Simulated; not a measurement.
# Single-point calculation of AlAsO

- system: AlAsO (slab, 3 atoms in the cell)
- method: DFT PBE+D3(BJ), scalar-relativistic, plane waves, PAW, PAW set soft_1, spin-polarised

Figures and captions count atoms from 1; the log counts them from 0 in places.

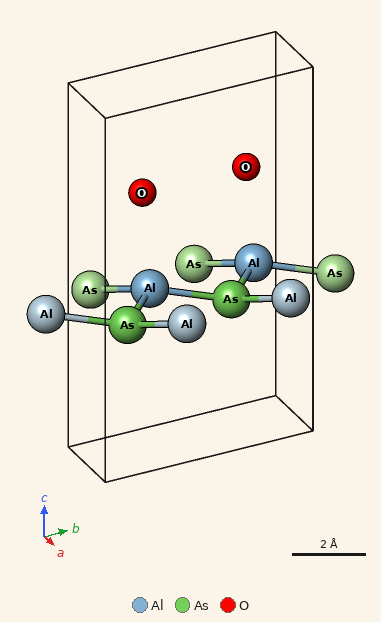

**Figure 1.** The input geometry (ball-and-stick view of the 1 × 2 repeat of the cell, with the vacuum cut short, seen slightly off an axis; neighbours outside the cell are drawn fainter). An atom can appear more than once, as a periodic image.

**Input**
```yaml
crystal:
  lattice:
    - [4.0381638297, 0.0, 0.0]
    - [-2.0190819148, 3.4971524611, 0.0]
    - [0.0, 0.0, 17.4586386908]
  atoms:
    - { symbol: Al, position: [0.3333333333, 0.6666666667, 0.2553829522] }
    - { symbol: As, position: [0.6666666667, 0.3333333333, 0.2291129378] }
    - { symbol: O, position: [0.4444444444, 0.5555555556, 0.4232081792], spin: 2.0 }
basis:
  ecutwfc: 420
kpoints:
  mp_grid: { grid: [9, 9, 1] }
hamiltonian:
  xc: pbe
  pseudopotentials: { kind: paw, paw: { folder: soft_1 } }
  dispersion: d3bj
scf:
  occupations: { method: gaussian, width: 0.05 }
output:
  forces: true
  eigenvalues: true
  populations: true
magnetization:
  spin_polarized: true
efield:
  axis: 3
  dipole_correction: true
  ramp_width: 0.04
```

Launched with:
```bash
dft run input.yaml --threads 1 --pin off --max-ram 3072MiB --backend cpu --events-out ev --progress --plain --runs-dir out
```

**The program's output**
```
Engine: dft, x86_64-unknown-linux-gnu
Pseudopotentials: kind: paw
Pseudopotential: Al, paw, valence charge 3, recommended cutoff 420 eV (normal), [file]
Pseudopotential: As, paw, valence charge 15, recommended cutoff 420 eV (normal), [file]
Pseudopotential: O, paw, valence charge 6, recommended cutoff 420 eV (normal), [file]
Functional definition: PBE
  parameter kappa = 0.804
  parameter beta = 0.06672455060314922
  exchange = pbe_x(kappa = kappa, mu = beta*pi^2/3)
  correlation = pbe_c(beta = beta)
Crystal: 3 atoms, lattice volume = 246.552 Å³
Basis set: ecut = 420 eV, 4847 PW (Γ), exchange–correlation on 54×54×240 points (8 copies of the dense FFT grid, shifted against one another)
Bands: 17, of which v1, the nominal top of the filled ones, is band 12 counted from 1 (11 counted from 0)
Symmetry: 2 space group operations
k-points: 25 of 81 (time reversal used)
Non-local potential: Al, projectors of the file, l = 0: 2, l = 1: 2, l = 2: 1
Non-local potential: As, projectors of the file, l = 0: 2, l = 1: 2, l = 2: 3, l = 3: 1
Non-local potential: O, projectors of the file, l = 0: 2, l = 1: 2, l = 2: 1
PAW form: soft (Blöchl's): semilocal exchange-correlation on the pseudo side does not see the compensation charge
PAW one-centre angular grid: Al, 110 points (default); XC on 64 Gauss nodes
PAW one-centre angular grid: As, 590 points (default); XC on 64 Gauss nodes
PAW one-centre angular grid: O, 110 points (default); XC on 64 Gauss nodes
Starting moments: Σ|m| = 2 μB on 1 of 3 sites
Initial wavefunctions: pseudopotential atomic-orbital guess
Functional: x = pbe(κ = 0.804, μ = 0.2195149727645171), c = pbe(β = 0.06672455060314922)
SCF iter   1: F=—  HF=-5956.778790 eV  |F-HF|=—  |Δ(HF+E_count)|=         —  Δρ=4.07e-2 (↑9.99e-3 ↓4.07e-2)  dr2=1.52e1  dr2_m=8.28e-1  M=0.913 μB ∫|m|=1.045 μB  β_m=0.30  ethr=3.10e-3  p=0.000 e·Å  D=1.40e-7 V/Å  ΔV_dip=-0.00 eV  dr2_dipole=3.88e0  V_vac-E_F(+/−)=7.43/7.43 eV  ⟨swp⟩=7.2  Hψ=5418  notcnv=0
efield: sawtooth ramp at fractional position 0.8062 (placed from the atoms, in the widest stretch of the axis that holds none; the zero of the levels goes with the place), width 0.0400; the density the first Hamiltonian is built on has a dipole p = 0.000 e·Å; the dipole correction subtracts the counter field D = 1.40e-7 V/Å, which shifts the + side's vacuum level by -0.00 eV against the − side's; the planar-averaged density in the ramp window peaks in size at 6.0e-7 e/Å³
preconditioner: auto → LDOS  [metal: Δε(μ)=0.012 eV  Ē_g=8.000 eV  σ=0.050 eV  W_gap=0.14  n_scr=28 (ndim 8)  ℏωp=8.2 eV  f_vac=0.625  D(μ)=6.99/eV (n_scr^D=54)]
spin=Collinear: LDOS preconditioning applied to the charge; magnetization (m = ρ↑ − ρ↓) channel mixes plain (no charge-response kernel on spin).
SCF iter   2: F=—  HF=-5956.236855 eV  |F-HF|=—  |Δ(HF+E_count)|=   5.42e-1  Δρ=9.73e-3 (↑9.73e-3 ↓9.06e-3)  dr2=6.96e-1  dr2_m=6.92e-2  M=1.922 μB ∫|m|=1.962 μB  β_m=1.00  ethr=3.10e-3  p=-0.126 e·Å  D=-9.28e-2 V/Å  ΔV_dip=1.62 eV  dr2_dipole=3.92e-2  V_vac-E_F(+/−)=7.88/6.26 eV  ⟨swp⟩=2.2  Hψ=1467  notcnv=0  defer=24  κ⁻¹=1.0e0(r=1)
SCF iter   3: F=—  HF=-5956.222033 eV  |F-HF|=—  |Δ(HF+E_count)|=   1.48e-2  Δρ=1.33e-2 (↑6.56e-3 ↓1.33e-2)  dr2=3.94e-1  dr2_m=9.42e-2  M=2.000 μB ∫|m|=2.071 μB  β_m=1.00  ethr=2.90e-3  p=-0.152 e·Å  D=-1.12e-1 V/Å  ΔV_dip=1.95 eV  dr2_dipole=2.25e-4  V_vac-E_F(+/−)=7.92/5.97 eV  ⟨swp⟩=1.9  Hψ=1139  notcnv=0  defer=16  κ⁻¹=7.7e-3(r=2)
SCF iter   4: F=—  HF=-5956.268891 eV  |F-HF|=—  |Δ(HF+E_count)|=   4.69e-2  Δρ=1.09e-2 (↑5.55e-3 ↓1.09e-2)  dr2=3.12e-1  dr2_m=3.06e-2  M=2.000 μB ∫|m|=2.088 μB  β_m=1.00  ethr=1.64e-3  p=-0.162 e·Å  D=-1.19e-1 V/Å  ΔV_dip=2.08 eV  dr2_dipole=1.42e-2  V_vac-E_F(+/−)=7.81/5.74 eV  ⟨swp⟩=2.0  Hψ=1402  notcnv=0  defer=16  κ⁻¹=1.1e-3(r=3)
SCF iter   5: F=—  HF=-5956.256229 eV  |F-HF|=—  |Δ(HF+E_count)|=   1.27e-2  Δρ=4.16e-3 (↑2.10e-3 ↓4.16e-3)  dr2=1.13e-1  dr2_m=1.02e-2  M=1.994 μB ∫|m|=2.065 μB  β_m=0.30  ethr=1.30e-3  p=-0.135 e·Å  D=-9.90e-2 V/Å  ΔV_dip=1.73 eV  dr2_dipole=2.61e-2  V_vac-E_F(+/−)=7.47/5.74 eV  ⟨swp⟩=2.1  Hψ=1582  notcnv=0  defer=29  κ⁻¹=1.6e-4(r=4)
SCF iter   6: F=—  HF=-5956.284074 eV  |F-HF|=—  |Δ(HF+E_count)|=   2.78e-2  Δρ=2.09e-3 (↑1.24e-3 ↓2.09e-3)  dr2=3.05e-2  dr2_m=3.15e-3  M=2.000 μB ∫|m|=2.072 μB  β_m=1.00  ethr=4.72e-4  p=-0.153 e·Å  D=-1.12e-1 V/Å  ΔV_dip=1.96 eV  dr2_dipole=5.91e-3  V_vac-E_F(+/−)=7.49/5.53 eV  ⟨swp⟩=2.1  Hψ=1155  notcnv=0  defer=31  κ⁻¹=9.6e-5(r=5)
SCF iter   7: F=—  HF=-5956.302282 eV  |F-HF|=—  |Δ(HF+E_count)|=   1.82e-2  Δρ=1.22e-3 (↑1.13e-3 ↓1.22e-3)  dr2=2.27e-2  dr2_m=5.90e-4  M=2.000 μB ∫|m|=2.074 μB  β_m=1.00  ethr=1.27e-4  p=-0.162 e·Å  D=-1.19e-1 V/Å  ΔV_dip=2.07 eV  dr2_dipole=3.91e-3  V_vac-E_F(+/−)=7.51/5.43 eV  ⟨swp⟩=2.0  Hψ=973  notcnv=0  defer=31  κ⁻¹=2.0e-5(r=6)
SCF iter   8: F=—  HF=-5956.308286 eV  |F-HF|=—  |Δ(HF+E_count)|=   6.00e-3  Δρ=9.57e-4 (↑9.57e-4 ↓9.28e-4)  dr2=2.06e-3  dr2_m=1.26e-3  M=2.000 μB ∫|m|=2.078 μB  β_m=1.00  ethr=9.46e-5  p=-0.167 e·Å  D=-1.23e-1 V/Å  ΔV_dip=2.14 eV  dr2_dipole=3.08e-5  V_vac-E_F(+/−)=7.54/5.39 eV  ⟨swp⟩=1.7  Hψ=1024  notcnv=0  defer=31  κ⁻¹=1.7e-5(r=7)
SCF iter   9: F=—  HF=-5956.314082 eV  |F-HF|=—  |Δ(HF+E_count)|=   5.80e-3  Δρ=1.80e-3 (↑4.38e-4 ↓1.80e-3)  dr2=1.91e-2  dr2_m=1.61e-3  M=2.000 μB ∫|m|=2.079 μB  β_m=1.00  ethr=8.57e-6  p=-0.166 e·Å  D=-1.22e-1 V/Å  ΔV_dip=2.13 eV  dr2_dipole=4.96e-3  V_vac-E_F(+/−)=7.51/5.37 eV  ⟨swp⟩=2.0  Hψ=1369  notcnv=0  defer=31  κ⁻¹=2.8e-6(r=8)
SCF iter  10: F=—  HF=-5956.316488 eV  |F-HF|=—  |Δ(HF+E_count)|=   2.41e-3  Δρ=1.52e-3 (↑6.88e-4 ↓1.52e-3)  dr2=3.14e-2  dr2_m=4.22e-4  M=2.000 μB ∫|m|=2.076 μB  β_m=1.00  ethr=8.57e-6  p=-0.164 e·Å  D=-1.20e-1 V/Å  ΔV_dip=2.10 eV  dr2_dipole=8.62e-3  V_vac-E_F(+/−)=7.47/5.37 eV  ⟨swp⟩=2.0  Hψ=1148  notcnv=0  defer=31  κ⁻¹=6.7e-6(r=8)
SCF iter  11: F=—  HF=-5956.318710 eV  |F-HF|=—  |Δ(HF+E_count)|=   2.22e-3  Δρ=1.78e-3 (↑1.05e-3 ↓1.78e-3)  dr2=4.93e-2  dr2_m=3.40e-4  M=2.000 μB ∫|m|=2.074 μB  β_m=1.20  ethr=8.57e-6  p=-0.162 e·Å  D=-1.19e-1 V/Å  ΔV_dip=2.08 eV  dr2_dipole=1.30e-2  V_vac-E_F(+/−)=7.44/5.36 eV  ⟨swp⟩=1.5  Hψ=1029  notcnv=0  defer=31
Mixer restart at iter 11: flushing history
spin-set hold released at iteration 11 (site moments contracting): the magnetisation degrees of freedom join the quasi-Newton model from the next iteration; the mixer history was flushed
SCF iter  12: F=—  HF=-5956.317090 eV  |F-HF|=—  |Δ(HF+E_count)|=   1.62e-3  Δρ=1.22e-3 (↑1.22e-3 ↓1.06e-3)  dr2=3.19e-2  dr2_m=8.86e-5  M=2.000 μB ∫|m|=2.071 μB  β_m=0.60  ethr=8.57e-6  p=-0.157 e·Å  D=-1.15e-1 V/Å  ΔV_dip=2.01 eV  dr2_dipole=8.09e-3  V_vac-E_F(+/−)=7.39/5.38 eV  ⟨swp⟩=1.9  Hψ=1103  notcnv=0  defer=31
density mixer auto → msr1: a metal under ldos (density of states about μ 1.13 of a free-electron gas's, 28 screened modes)
SCF iter  13: F=—  HF=-5956.314970 eV  |F-HF|=—  |Δ(HF+E_count)|=   2.12e-3  Δρ=1.96e-3 (↑8.95e-4 ↓1.96e-3)  dr2=6.50e-3  dr2_m=4.52e-3  M=2.000 μB ∫|m|=2.062 μB  β_m=0.80  ethr=8.57e-6  p=-0.141 e·Å  D=-1.04e-1 V/Å  ΔV_dip=1.81 eV  dr2_dipole=1.68e-3  V_vac-E_F(+/−)=7.27/5.46 eV  ⟨swp⟩=2.1  Hψ=1523  notcnv=0  defer=30
SCF iter  14: F=—  HF=-5956.317494 eV  |F-HF|=—  |Δ(HF+E_count)|=   2.52e-3  Δρ=1.11e-3 (↑3.56e-4 ↓1.11e-3)  dr2=4.17e-3  dr2_m=1.11e-3  M=2.000 μB ∫|m|=2.067 μB  β_m=0.76  ethr=8.57e-6  p=-0.147 e·Å  D=-1.08e-1 V/Å  ΔV_dip=1.89 eV  dr2_dipole=1.18e-3  V_vac-E_F(+/−)=7.35/5.46 eV  ⟨swp⟩=2.1  Hψ=1470  notcnv=0  defer=29
SCF iter  15: F=—  HF=-5956.317745 eV  |F-HF|=—  |Δ(HF+E_count)|=   2.51e-4  Δρ=2.06e-4 (↑7.14e-5 ↓2.06e-4)  dr2=4.26e-5  dr2_m=3.84e-5  M=2.000 μB ∫|m|=2.070 μB  β_m=0.72  ethr=8.57e-6  p=-0.154 e·Å  D=-1.13e-1 V/Å  ΔV_dip=1.97 eV  dr2_dipole=1.14e-6  V_vac-E_F(+/−)=7.40/5.43 eV  ⟨swp⟩=2.0  Hψ=1252  notcnv=0  defer=29
SCF iter  16: F=—  HF=-5956.317792 eV  |F-HF|=—  |Δ(HF+E_count)|=   4.64e-5  Δρ=6.71e-5 (↑1.79e-5 ↓6.71e-5)  dr2=3.05e-6  dr2_m=3.71e-6  M=2.000 μB ∫|m|=2.071 μB  β_m=0.86  ethr=1.77e-7  p=-0.155 e·Å  D=-1.14e-1 V/Å  ΔV_dip=1.98 eV  dr2_dipole=1.01e-7  V_vac-E_F(+/−)=7.41/5.43 eV  ⟨swp⟩=2.2  Hψ=1459  notcnv=0  defer=29
SCF iter  17: F=—  HF=-5956.317799 eV  |F-HF|=—  |Δ(HF+E_count)|=   6.93e-6  Δρ=3.71e-5 (↑9.10e-6 ↓3.71e-5)  dr2=1.48e-6  dr2_m=1.09e-6  M=2.000 μB ∫|m|=2.071 μB  β_m=0.93  ethr=1.27e-8  p=-0.155 e·Å  D=-1.14e-1 V/Å  ΔV_dip=1.98 eV  dr2_dipole=1.78e-7  V_vac-E_F(+/−)=7.41/5.43 eV  ⟨swp⟩=2.0  Hψ=1422  notcnv=0  defer=29
SCF iter  18: F=—  HF=-5956.317802 eV  |F-HF|=—  |Δ(HF+E_count)|=   2.84e-6  Δρ=2.04e-5 (↑7.03e-6 ↓2.04e-5)  dr2=9.06e-7  dr2_m=3.11e-7  M=2.000 μB ∫|m|=2.071 μB  β_m=0.85  ethr=6.18e-9  p=-0.155 e·Å  D=-1.14e-1 V/Å  ΔV_dip=1.98 eV  dr2_dipole=9.64e-8  V_vac-E_F(+/−)=7.41/5.43 eV  ⟨swp⟩=2.1  Hψ=1422  notcnv=0  defer=29
SCF iter  19: F=—  HF=-5956.317802 eV  |F-HF|=—  |Δ(HF+E_count)|=   3.14e-7  Δρ=1.02e-5 (↑3.41e-6 ↓1.02e-5)  dr2=2.23e-7  dr2_m=7.14e-8  M=2.000 μB ∫|m|=2.071 μB  β_m=0.79  ethr=3.77e-9  p=-0.155 e·Å  D=-1.14e-1 V/Å  ΔV_dip=1.98 eV  dr2_dipole=1.83e-9  V_vac-E_F(+/−)=7.41/5.43 eV  ⟨swp⟩=2.0  Hψ=1422  notcnv=0  defer=29
iter 20 met the thresholds in force, and the SCF goes on: an eigenvalue changes by 0.77 meV, over its tolerance of 0.50 meV (output.eigenvalues, Limitations)
SCF iter  20: F=-5956.317802 eV  HF=-5956.317802 eV  |F-HF|=3.77e-8  |Δ(HF+E_count)|=   1.78e-7  Δρ=2.42e-6 (↑1.11e-6 ↓2.42e-6)  dr2=9.36e-9  dr2_m=5.21e-9  M=2.000 μB ∫|m|=2.071 μB  β_m=0.87  ethr=4.17e-10  p=-0.155 e·Å  D=-1.13e-1 V/Å  ΔV_dip=1.98 eV  dr2_dipole=3.54e-10  V_vac-E_F(+/−)=7.41/5.43 eV  ⟨swp⟩=9.8  Hψ=4305  notcnv=0
SCF iter  21: F=-5956.317802 eV  HF=-5956.317802 eV  |F-HF|=3.06e-9  |Δ(HF+E_count)|=   4.22e-8  Δρ=6.60e-7 (↑2.94e-7 ↓6.60e-7)  dr2=1.72e-9  dr2_m=3.64e-10  M=2.000 μB ∫|m|=2.071 μB  ethr=3.90e-11  p=-0.155 e·Å  D=-1.13e-1 V/Å  ΔV_dip=1.98 eV  dr2_dipole=3.66e-10  V_vac-E_F(+/−)=7.41/5.43 eV  ⟨swp⟩=2.7  Hψ=2856  notcnv=0
SCF 1 converged in 21 iterations: F = -5956.317802 eV  dr2 = 1.72e-9
  greatest PAW one-centre occupation: 0.999 electrons in one spin orbital (limit 2), on the As atom at site 1 (counted from 0), in its partial waves of l = 2
```

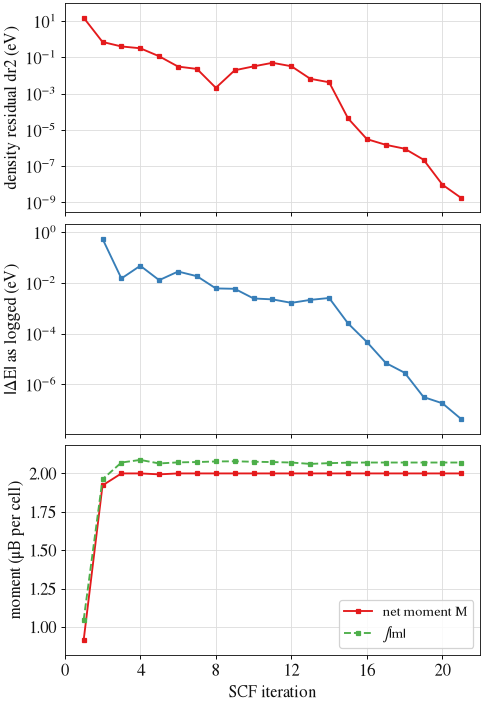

**Figure 2.** Convergence of the self-consistent field: density residual dr2, size of the energy change and magnetic moment against the SCF iteration. The residual comes down, with one marked jump up, by a factor of about 9, at step 9. The net moment goes from 0.9 to 2.0 μB per cell.

```
SCF converged after 21 iterations
an eigenvalue changed by more than its tolerance at an iteration that met the thresholds in force, so the SCF went on 1 time: the last check found none over its tolerance
Magnetization: 2.0000 μB (13.0000 up, 11.0000 down)
Absolute magnetization: 2.0713 μB (∫|ρ↑−ρ↓|, with the PAW one-centre terms)
Spin contamination: 0.0107 ħ² per cell (⟨S²⟩ above its minimum at these occupations)
Per-site moments (μB) at R_I (Å): [(-0.0010814844840285028, 0.9801488256166562), (0.09286820335547294, 0.9801488256166562), (1.7287614238249942, 1.2504163295686093)]
Free energy (F): -5956.317802 eV
Harris-Foulkes:  -5956.317802 eV  (|F-HF|=3.06e-9)
Internal energy: -5956.317802 eV  (E = F + TS)
E sigma→0 (E₀):  -5956.317802 eV
Fermi energy:    -3.783109 eV
Dipole field:    D = -0.113517 V/Å  (p = -0.154671 e·Å, saw-weighted, corrected)
Work function:   Φ+ = 7.4114 eV   Φ− = 5.4296 eV
Levels:          The Fermi level and band energies are counted from a zero that moves with the ramp; work functions are not
--- Per-component energies (eV) ---
  E_band       = -510.410588
  E_kinetic    = 277.135443
  E_local      = -8493.467204  (includes V_loc(G=0)·N_el)
  E_nonlocal   = -329.446708
  E_hartree    = 4190.935454
  E_xc         = -174.712015
  E_vxc        = -187.281761  (∫ρ·V_xc dr)
  E_paw        = -2643.974999  (= ΣΔE_a)
  E_vpaw       = -157.089004  (= ΣTr[D̂ρ^β])
  E_aug_tail   = 0.000691  (compensation charges beyond the density's cutoff)
  E_efield     = 0.008779  (sawtooth field / dipole correction)
  E_vefield    = -2.134262  (∫n·V_field dr)
  E_ewald      = 1217.525556
  E_disp       = -0.322798  (pairwise vdW)
  E_smearing   = -0.000000  (= −TS)
  E_closure    = 0.000000  (closes the sum)
  Σ components = -5956.317802   (vs F -5956.317802, Δ=0.00e0)
--- Forces (eV/Å), atoms counted from 1 ---
  atom   1  Al     0.14039481    -0.08105698     0.94434375
  atom   2  As    -0.04288924     0.02476211    -0.07634285
  atom   3  O     -0.09750564     0.05629491    -0.86801092
  max |Σ_I F_I| component: 1.00e-5 eV/Å
--- Band table (eV; the first three rows and the last of 50) ---
  k-point 0 ↑: bands = ["-38.1595", "-38.1551", "-38.1502", "-38.1492", "-38.1404", "-21.6066", "-14.8334", "-7.2187", "-7.0548", "-6.0529", "-5.2179", "-4.4720", "-4.4478", "-1.8934", "0.7528", "0.9587", "0.9691"]
  k-point 1 ↑: bands = ["-38.1594", "-38.1550", "-38.1502", "-38.1492", "-38.1404", "-21.6034", "-14.7365", "-7.2471", "-7.0482", "-6.0633", "-5.3278", "-5.1414", "-4.6197", "-1.1516", "0.7077", "1.0526", "1.3851"]
  k-point 2 ↑: bands = ["-38.1591", "-38.1549", "-38.1503", "-38.1492", "-38.1402", "-21.5952", "-14.4653", "-7.3204", "-7.1046", "-6.8302", "-5.7874", "-5.0145", "-4.9381", "-0.8264", "0.6192", "1.4857", "2.1229"]
  k-point 24 ↓: bands = ["-38.1467", "-38.1441", "-38.1196", "-38.1192", "-38.1167", "-18.4867", "-13.6433", "-8.8311", "-5.4545", "-4.7531", "-4.1971", "-3.6050", "-3.1928", "-1.4096", "-0.6542", "3.0324", "4.0453"]
--- Löwdin populations: 3 sites ---
  site symbol       q [e]    m [muB]
     0     Al      2.4503    -0.0336
     1     As     15.3373     0.2387
     2      O      6.1198     1.7971
  spilling = 0.003857 (of n_electrons = 24.000000)
```

**File populations.tsv**
```
# site	symbol	l	j	q_up	q_dn
# orbitals = lowdin
# n_electrons = 24.000000
# spilling = 0.003857
0	Al	0_3S	-	0.440183	0.448430
0	Al	1_3P	-	0.768163	0.793557
1	As	0_4S	-	0.744714	0.741427
1	As	1_4P	-	2.043766	1.808283
1	As	2_3D	-	4.999544	4.999574
2	O	0_2S	-	0.993092	0.990623
2	O	1_2P	-	2.965347	1.170724
```

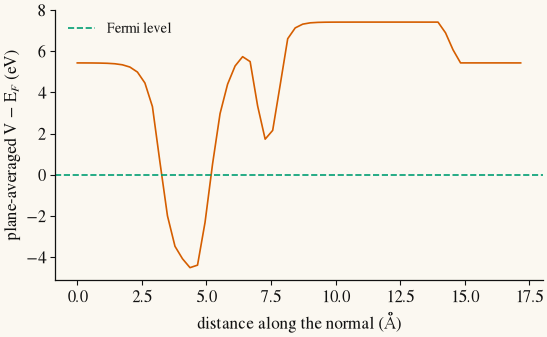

**Figure 3.** Plane average of the electrostatic potential energy of an electron across the cell, from the Fermi level. The vacuum level lies 7.41 eV above the Fermi level on the upper side and 5.43 eV on the lower.

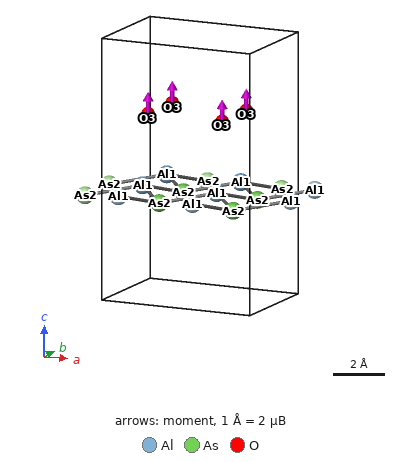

**Figure 4.** Magnetic moments of the sites as pink arrows (ball-and-stick view of the 2 × 2 repeat of the cell, with the vacuum cut short, seen slightly off an axis; neighbours outside the cell are drawn fainter; atoms are numbered from 1 in the order of the input); small moments hardly show. The run is collinear, so the axis drawn is arbitrary. Site moments: O3 (1.73 μB); As2 (0.09 μB). They are counted near the atoms and needn't add up to the moment of the cell.

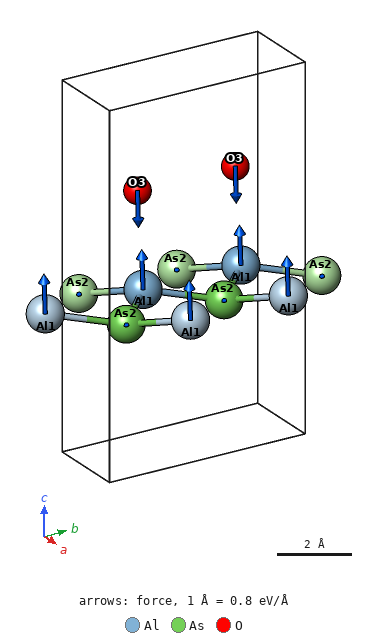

**Figure 5.** Forces on the atoms as blue arrows (ball-and-stick view of the 1 × 2 repeat of the cell, with the vacuum cut short, seen slightly off an axis; neighbours outside the cell are drawn fainter; atoms are numbered from 1 in the order of the input). The largest act on Al1 (0.96 eV/Å); O3 (0.88 eV/Å). The geometry is not a stationary point of this energy.

**Summary**

```json
{"quantity": "outcome", "value": "converged"}
{"quantity": "electrons treated", "value": "24"}
{"quantity": "free energy", "value": "−5956.3178 eV"}
{"quantity": "work function, top face", "value": "7.41 eV"}
{"quantity": "work function, bottom face", "value": "5.43 eV"}
{"quantity": "Fermi energy", "value": "−3.783 eV"}
{"quantity": "gap on the k-point mesh", "value": "0.35 eV"}
{"quantity": "net moment of the cell", "value": "2.00 μB"}
{"quantity": "integrated absolute moment", "value": "2.07 μB"}
{"quantity": "work function (upper face)", "value": "7.41 eV"}
{"quantity": "largest force (length of the vector)", "value": "0.958 eV/Å"}
{"quantity": "hardware", "value": "1 thread of Intel Xeon (Granite Rapids), 32 GiB of memory available, shared host"}
{"quantity": "wall time", "value": "19 s"}
{"quantity": "peak memory", "value": "0.54 GiB"}
```
